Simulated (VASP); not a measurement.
## MoS$_{2}$: single-point calculation (part 1 of 2)

MoS$_{2}$ (P1, 3 atoms in the cell), computed with DFT, PBE, plane waves, PAW (VASP 6.6.1).

The structure was built on a prototype by a generator. It belongs to a series of runs on one base structure; here: strained and displaced.

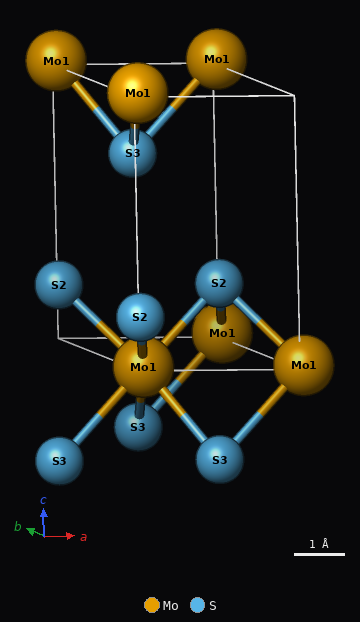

The structure as given in the input (ball-and-stick view of the cell of the calculation, set on other vectors, seen at an oblique angle; bonded neighbours outside the cell are drawn too; atoms are numbered from 1 in the order of the input).

**Key numbers**

| quantity | value |
| --- | --- |
| outcome | converged |
| space group (tolerance 0.01 Å) | P1 (1) |
| electrons treated | 26 |
| free energy | −20.8460 eV |
| Fermi energy | 7.536 eV |
| band gap | none (metallic) |
| pressure | 0.81 GPa |
| largest force (length of the vector) | 1.667 eV/Å |
| hardware | 1 CPU thread, shared host |
| wall time | 11 min |
| peak memory | 0.5 GiB |

**INCAR**
```
ENCUT = 520.000000
SIGMA = 0.020000
EDIFF = 1.00e-07
GGA = PE
PREC = Accurate
IBRION = -1
ISIF = 2
ISMEAR = -1
NBANDS = 20
NELM = 120
NSW = 0
LASPH = .TRUE.
LCHARG = .TRUE.
LELF = .TRUE.
LWAVE = .FALSE.
LREAL = .FALSE.
```

**KPOINTS**
```
KPOINTS created by Atomic Simulation Environment
0
Gamma
8 8 8
0 0 0
```

**POSCAR**
```
Mo S
 1.0000000000000000
     1.6858000000000000    0.8279000000000000    6.0513000000000003
    -1.5501000000000000    0.8284000000000000    6.0156000000000001
     0.0683000000000000   -1.9439000000000000    6.0770999999999997
 Mo  S
   1   2
Cartesian
  1.5747797400000001  0.8046664800000001  5.9899838400000007
  0.0310526000000000 -0.0947473300000000  4.5028881299999997
  0.1837573799999998 -0.1819916200000000 13.6960763399999994
```

Run as:
```bash
mpirun -np 1 vasp_std
```

**OSZICAR**
```
N       E                     dE             d eps       ncg     rms          rms(c)
DAV:   1     0.175446109832E+03    0.17545E+03   -0.13520E+04 10464   0.122E+03
DAV:   2    -0.150981305053E+02   -0.19054E+03   -0.18536E+03 12608   0.315E+02
DAV:   3    -0.223762639880E+02   -0.72781E+01   -0.71866E+01 13016   0.562E+01
DAV:   4    -0.224625376444E+02   -0.86274E-01   -0.86166E-01 12636   0.642E+00
DAV:   5    -0.224638689103E+02   -0.13313E-02   -0.13312E-02 13268   0.783E-01    0.225E+01
DAV:   6    -0.215087067902E+02    0.95516E+00   -0.16787E+01 10896   0.215E+01    0.954E+00
DAV:   7    -0.209964772201E+02    0.51223E+00   -0.77015E+00 10780   0.136E+01    0.599E+00
DAV:   8    -0.208457061961E+02    0.15077E+00   -0.88970E-01 11452   0.500E+00    0.197E+00
DAV:   9    -0.208475220692E+02   -0.18159E-02   -0.30136E-02 12148   0.110E+00    0.575E-01
DAV:  10    -0.208460044421E+02    0.15176E-02   -0.11499E-02 11832   0.635E-01    0.218E-01
DAV:  11    -0.208460448502E+02   -0.40408E-04   -0.78575E-04 12088   0.170E-01    0.754E-02
DAV:  12    -0.208460261056E+02    0.18745E-04   -0.75519E-05 11868   0.517E-02    0.341E-02
DAV:  13    -0.208460423696E+02   -0.16264E-04   -0.27149E-05 11456   0.313E-02    0.146E-02
DAV:  14    -0.208460411308E+02    0.12388E-05   -0.67396E-06 12348   0.142E-02    0.501E-03
DAV:  15    -0.208460413541E+02   -0.22324E-06   -0.62213E-07 11856   0.485E-03    0.320E-03
DAV:  16    -0.208460413010E+02    0.53102E-07   -0.59699E-08  9080   0.146E-03
   1 F= -.20846041E+02 E0= -.20845332E+02  d E =-.141903E-02
```

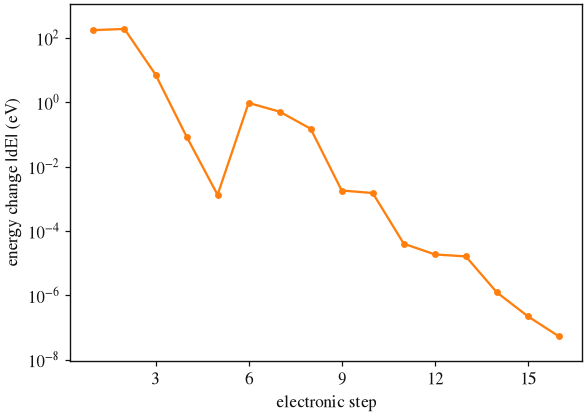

Convergence of the self-consistent field: energy change |dE| against the electronic step. It takes 16 electronic steps. The density is held fixed in the first few steps, and dE rises again when its update begins.

**Parts of OUTCAR**
```
k-points           NKPTS =    260   k-points in BZ     NKDIM =    260   number of bands    NBANDS=     20

   NELECT =      26.0000    total number of electrons

   dimension x,y,z NGX =    48 NGY =   48 NGZ =   48
   dimension x,y,z NGXF=    96 NGYF=   96 NGZF=   96

  energy-cutoff  :      520.00
  volume of cell :       54.23
      direct lattice vectors                 reciprocal lattice vectors
     1.685800000  0.827900000  6.051300000     0.308459556  0.181280498  0.054519980
    -1.550100000  0.828400000  6.015600000    -0.309683191  0.181289592  0.061470142
     0.068300000 -1.943900000  6.077100000    -0.000600797 -0.359965830  0.049415586

 k-points in reciprocal lattice and weights: KPOINTS created by Atomic Simulation Env
   0.00000000  0.00000000  0.00000000       0.002
   0.12500000  0.00000000 -0.00000000       0.004
   0.25000000  0.00000000 -0.00000000       0.004
   0.37500000  0.00000000  0.00000000       0.004
   0.50000000  0.00000000 -0.00000000       0.002
   0.00000000  0.12500000  0.00000000       0.004
   0.12500000  0.12500000  0.00000000       0.004
   0.25000000  0.12500000  0.00000000       0.004
   0.37500000  0.12500000  0.00000000       0.004
   0.50000000  0.12500000  0.00000000       0.004
  -0.37500000  0.12500000 -0.00000000       0.004
  -0.25000000  0.12500000 -0.00000000       0.004
  -0.12500000  0.12500000  0.00000000       0.004
   0.00000000  0.25000000  0.00000000       0.004
   0.12500000  0.25000000  0.00000000       0.004
   0.25000000  0.25000000  0.00000000       0.004
   0.37500000  0.25000000  0.00000000       0.004
   0.50000000  0.25000000  0.00000000       0.004
  -0.37500000  0.25000000 -0.00000000       0.004
  -0.25000000  0.25000000  0.00000000       0.004
  -0.12500000  0.25000000  0.00000000       0.004
   0.00000000  0.37500000  0.00000000       0.004
   0.12500000  0.37500000  0.00000000       0.004
   0.25000000  0.37500000  0.00000000       0.004
   0.37500000  0.37500000  0.00000000       0.004
   0.50000000  0.37500000  0.00000000       0.004
  -0.37500000  0.37500000  0.00000000       0.004
  -0.25000000  0.37500000  0.00000000       0.004
  -0.12500000  0.37500000  0.00000000       0.004
   0.00000000  0.50000000  0.00000000       0.002
   0.12500000  0.50000000  0.00000000       0.004
   0.25000000  0.50000000  0.00000000       0.004
   0.37500000  0.50000000  0.00000000       0.004
   0.50000000  0.50000000  0.00000000       0.002
   0.00000000  0.00000000  0.12500000       0.004
   0.12500000  0.00000000  0.12500000       0.004
   0.25000000  0.00000000  0.12500000       0.004
   0.37500000  0.00000000  0.12500000       0.004
   0.50000000  0.00000000  0.12500000       0.004
  -0.37500000 -0.00000000  0.12500000       0.004
  -0.25000000 -0.00000000  0.12500000       0.004
  -0.12500000 -0.00000000  0.12500000       0.004
   0.00000000  0.12500000  0.12500000       0.004
   0.12500000  0.12500000  0.12500000       0.004
   0.25000000  0.12500000  0.12500000       0.004
   0.37500000  0.12500000  0.12500000       0.004
   0.50000000  0.12500000  0.12500000       0.004
  -0.37500000  0.12500000  0.12500000       0.004
  -0.25000000  0.12500000  0.12500000       0.004
  -0.12500000  0.12500000  0.12500000       0.004
   0.00000000  0.25000000  0.12500000       0.004
   0.12500000  0.25000000  0.12500000       0.004
   0.25000000  0.25000000  0.12500000       0.004
   0.37500000  0.25000000  0.12500000       0.004
   0.50000000  0.25000000  0.12500000       0.004
  -0.37500000  0.25000000  0.12500000       0.004
  -0.25000000  0.25000000  0.12500000       0.004
  -0.12500000  0.25000000  0.12500000       0.004
   0.00000000  0.37500000  0.12500000       0.004
   0.12500000  0.37500000  0.12500000       0.004
   0.25000000  0.37500000  0.12500000       0.004
   0.37500000  0.37500000  0.12500000       0.004
   0.50000000  0.37500000  0.12500000       0.004
  -0.37500000  0.37500000  0.12500000       0.004
  -0.25000000  0.37500000  0.12500000       0.004
  -0.12500000  0.37500000  0.12500000       0.004
   0.00000000  0.50000000  0.12500000       0.004
   0.12500000  0.50000000  0.12500000       0.004
   0.25000000  0.50000000  0.12500000       0.004
   0.37500000  0.50000000  0.12500000       0.004
   0.50000000  0.50000000  0.12500000       0.004
  -0.37500000  0.50000000  0.12500000       0.004
  -0.25000000  0.50000000  0.12500000       0.004
  -0.12500000  0.50000000  0.12500000       0.004
  -0.00000000 -0.37500000  0.12500000       0.004
   0.12500000 -0.37500000  0.12500000       0.004
   0.25000000 -0.37500000  0.12500000       0.004
   0.37500000 -0.37500000  0.12500000       0.004
   0.50000000 -0.37500000  0.12500000       0.004
  -0.37500000 -0.37500000  0.12500000       0.004
  -0.25000000 -0.37500000  0.12500000       0.004
  -0.12500000 -0.37500000  0.12500000       0.004
  -0.00000000 -0.25000000  0.12500000       0.004
   0.12500000 -0.25000000  0.12500000       0.004
   0.25000000 -0.25000000  0.12500000       0.004
   0.37500000 -0.25000000  0.12500000       0.004
   0.50000000 -0.25000000  0.12500000       0.004
  -0.37500000 -0.25000000  0.12500000       0.004
  -0.25000000 -0.25000000  0.12500000       0.004
  -0.12500000 -0.25000000  0.12500000       0.004
  -0.00000000 -0.12500000  0.12500000       0.004
   0.12500000 -0.12500000  0.12500000       0.004
   0.25000000 -0.12500000  0.12500000       0.004
   0.37500000 -0.12500000  0.12500000       0.004
   0.50000000 -0.12500000  0.12500000       0.004
  -0.37500000 -0.12500000  0.12500000       0.004
  -0.25000000 -0.12500000  0.12500000       0.004
  -0.12500000 -0.12500000  0.12500000       0.004
   0.00000000  0.00000000  0.25000000       0.004
   0.12500000  0.00000000  0.25000000       0.004
   0.25000000  0.00000000  0.25000000       0.004
   0.37500000  0.00000000  0.25000000       0.004
   0.50000000  0.00000000  0.25000000       0.004
  -0.37500000 -0.00000000  0.25000000       0.004
  -0.25000000 -0.00000000  0.25000000       0.004
  -0.12500000 -0.00000000  0.25000000       0.004
  -0.00000000  0.12500000  0.25000000       0.004
   0.12500000  0.12500000  0.25000000       0.004
   0.25000000  0.12500000  0.25000000       0.004
   0.37500000  0.12500000  0.25000000       0.004
   0.50000000  0.12500000  0.25000000       0.004
  -0.37500000  0.12500000  0.25000000       0.004
  -0.25000000  0.12500000  0.25000000       0.004
  -0.12500000  0.12500000  0.25000000       0.004
   0.00000000  0.25000000  0.25000000       0.004
   0.12500000  0.25000000  0.25000000       0.004
   0.25000000  0.25000000  0.25000000       0.004
   0.37500000  0.25000000  0.25000000       0.004
   0.50000000  0.25000000  0.25000000       0.004
  -0.37500000  0.25000000  0.25000000       0.004
  -0.25000000  0.25000000  0.25000000       0.004
  -0.12500000  0.25000000  0.25000000       0.004
   0.00000000  0.37500000  0.25000000       0.004
   0.12500000  0.37500000  0.25000000       0.004
   0.25000000  0.37500000  0.25000000       0.004
   0.37500000  0.37500000  0.25000000       0.004
   0.50000000  0.37500000  0.25000000       0.004
  -0.37500000  0.37500000  0.25000000       0.004
  -0.25000000  0.37500000  0.25000000       0.004
  -0.12500000  0.37500000  0.25000000       0.004
   0.00000000  0.50000000  0.25000000       0.004
   0.12500000  0.50000000  0.25000000       0.004
   0.25000000  0.50000000  0.25000000       0.004
   0.37500000  0.50000000  0.25000000       0.004
   0.50000000  0.50000000  0.25000000       0.004
  -0.37500000  0.50000000  0.25000000       0.004
  -0.25000000  0.50000000  0.25000000       0.004
  -0.12500000  0.50000000  0.25000000       0.004
   0.00000000 -0.37500000  0.25000000       0.004
   0.12500000 -0.37500000  0.25000000       0.004
   0.25000000 -0.37500000  0.25000000       0.004
   0.37500000 -0.37500000  0.25000000       0.004
   0.50000000 -0.37500000  0.25000000       0.004
  -0.37500000 -0.37500000  0.25000000       0.004
  -0.25000000 -0.37500000  0.25000000       0.004
  -0.12500000 -0.37500000  0.25000000       0.004
  -0.00000000 -0.25000000  0.25000000       0.004
   0.12500000 -0.25000000  0.25000000       0.004
   0.25000000 -0.25000000  0.25000000       0.004
   0.37500000 -0.25000000  0.25000000       0.004
   0.50000000 -0.25000000  0.25000000       0.004
  -0.37500000 -0.25000000  0.25000000       0.004
  -0.25000000 -0.25000000  0.25000000       0.004
  -0.12500000 -0.25000000  0.25000000       0.004
   0.00000000 -0.12500000  0.25000000       0.004
   0.12500000 -0.12500000  0.25000000       0.004
   0.25000000 -0.12500000  0.25000000       0.004
   0.37500000 -0.12500000  0.25000000       0.004
   0.50000000 -0.12500000  0.25000000       0.004
  -0.37500000 -0.12500000  0.25000000       0.004
  -0.25000000 -0.12500000  0.25000000       0.004
  -0.12500000 -0.12500000  0.25000000       0.004
   0.00000000  0.00000000  0.37500000       0.004
   0.12500000  0.00000000  0.37500000       0.004
   0.25000000  0.00000000  0.37500000       0.004
   0.37500000  0.00000000  0.37500000       0.004
   0.50000000  0.00000000  0.37500000       0.004
  -0.37500000 -0.00000000  0.37500000       0.004
  -0.25000000 -0.00000000  0.37500000       0.004
  -0.12500000 -0.00000000  0.37500000       0.004
   0.00000000  0.12500000  0.37500000       0.004
   0.12500000  0.12500000  0.37500000       0.004
   0.25000000  0.12500000  0.37500000       0.004
   0.37500000  0.12500000  0.37500000       0.004
```

Hardware used: one MPI rank of Intel Xeon Platinum 8488C. The machine was shared with other jobs.
